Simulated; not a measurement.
Single-point calculation, with input and output: C₂H₅BOSi

- system: C₂H₅BOSi
- method: RKS PBE1PBE/def2-SVPD

The geometry comes from this level: PBE0-D4/def2-TZVP.

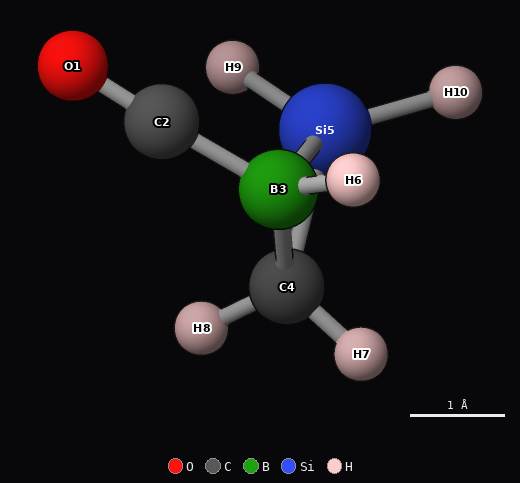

The structure as given in the input (ball-and-stick view, seen at a tilt; atoms are numbered from 1 in the order of the input). Bond lengths as drawn: B–C 1.47 to 1.62 Å, B–H 1.19 Å, B–Si 2.02 Å, C–H 1.08 to 1.09 Å, C–O 1.14 Å, C–Si 1.84 Å and H–Si 1.48 Å.

## What the run reported

```csv
quantity,value
outcome,refused by the program
hardware,"2 threads of Arm Neoverse V2, 23 GiB of memory available, shared host"
```

## What went wrong

A setting was made wrong on purpose: method. The program refused the input: “YAML parse error: error: line 16 column 19: hamiltonian.xc: no functional is named "PBE1PBE" …”

## The input
```yaml
crystal:
  periodic: [false, false, false]
  atoms:
    - {symbol: O, position_ang: [-0.019060, -0.355146, 2.794492]}
    - {symbol: C, position_ang: [0.162085, -0.554380, 1.683991]}
    - {symbol: B, position_ang: [0.432320, -0.772137, 0.256313]}
    - {symbol: C, position_ang: [-0.718423, -0.429561, -0.835952]}
    - {symbol: Si, position_ang: [0.250886, 1.094902, -0.489584]}
    - {symbol: H, position_ang: [1.435073, -1.382484, 0.034159]}
    - {symbol: H, position_ang: [-0.573888, -0.940024, -1.782282]}
    - {symbol: H, position_ang: [-1.755403, -0.438988, -0.514038]}
    - {symbol: H, position_ang: [-0.416236, 2.160694, 0.289006]}
    - {symbol: H, position_ang: [1.285847, 1.566026, -1.433206]}
basis:
  gaussian: {orbitals: def2-SVPD}
hamiltonian: {xc: {name: PBE1PBE}}
output: {forces: true}
```

Launch command:
```bash
dft run in.yaml --threads 2 --pin off --events-out ev --progress --plain --max-ram 4352MiB
```

## Log
```
Error: YAML parse error: error: line 16 column 19: hamiltonian.xc: no functional is named "PBE1PBE"; the names, which are not case-sensitive, are SVWN5, SPW92, PBE, PBE0, PBEsol, revPBE, revPBE0, RPBE, rPW86-PBE, HSE06, wPBEh, LC-wPBE, HISS, HF, BLYP, B3LYP, B3LYP5, BHLYP, CAM-B3LYP, r2SCAN, r2SCANh, r2SCAN0, r2SCAN50, B97, wB97, wB97X, wB97X-V, B97M-V, wB97M-V, B2PLYP, B2GP-PLYP, PBE0-DH, PBE-QIDH
  --> <input>:16:19
   |
14 | basis:
15 |   gaussian: {orbitals: def2-SVPD}
16 | hamiltonian: {xc: {name: PBE1PBE}}
   |                   ^ hamiltonian.xc: no functional is named "PBE1PBE"; the names, which are not case-sensitive, are SVWN5, SPW92, PBE, PBE0, PBEsol, revPBE, revPBE0, RPBE, rPW86-PBE, HSE06, wPBEh, LC-wPBE, HISS, HF, BLYP, B3LYP, B3LYP5, BHLYP, CAM-B3LYP, r2SCAN, r2SCANh, r2SCAN0, r2SCAN50, B97, wB97, wB97X, wB97X-V, B97M-V, wB97M-V, B2PLYP, B2GP-PLYP, PBE0-DH, PBE-QIDH
17 | output: {forces: true}
   |
```

Timing: the run behind this (10 atoms in its input) lasted 0.05 s of wall time on 2 threads of Arm Neoverse V2. The machine was shared with other jobs. The program was a development build.
